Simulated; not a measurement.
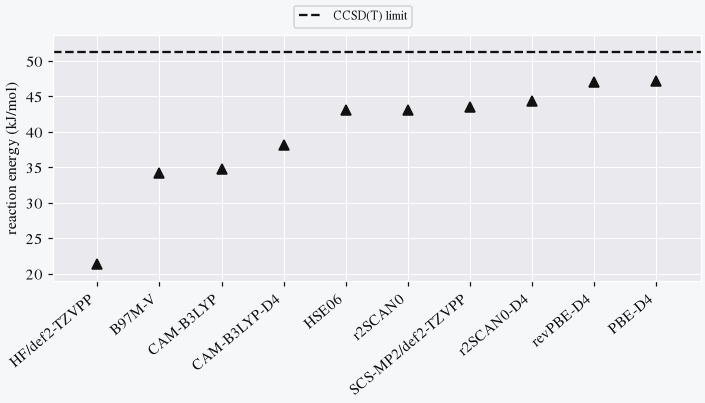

Electronic reaction energy of C₃H₁₀AlN (CN(C)[CH2][AlH2]) + H₂O (O) → C₃H₉NO (CN(C)CO) + AlH₃ ([AlH3]) (SMILES in brackets) at several levels (functionals in def2-TZVPP unless a basis is named), isolated molecules at PBE0-D4 triple-zeta geometries, minima by their frequencies, no zero-point or thermal terms. The line is frozen-core CCSD(T) at the basis limit (MP2 extrapolated from triple and quadruple zeta, plus CCSD(T) less MP2 in a smaller set). No dispersion term is added to CAM-B3LYP, HSE06 and r2SCAN0. The distance of SCS-MP2/def2-TZVPP to the limit includes basis error. The limit lies 7.2 kJ/mol from CCSD(T)/def2-TZVPP, so the line itself is uncertain by a part of that.

Question: Which level comes closest to the line (CCSD(T) limit), and which misses most?

Answer: Closest PBE-D4 (47.2 kJ/mol), against 51.2 kJ/mol; farthest HF/def2-TZVPP (21.4 kJ/mol).

Question: What range do the values span, the line included?

Answer: From 21.4 kJ/mol (HF/def2-TZVPP) to 51.2 kJ/mol (CCSD(T) limit).

Known limits of this run: one conformer of each flexible molecule.
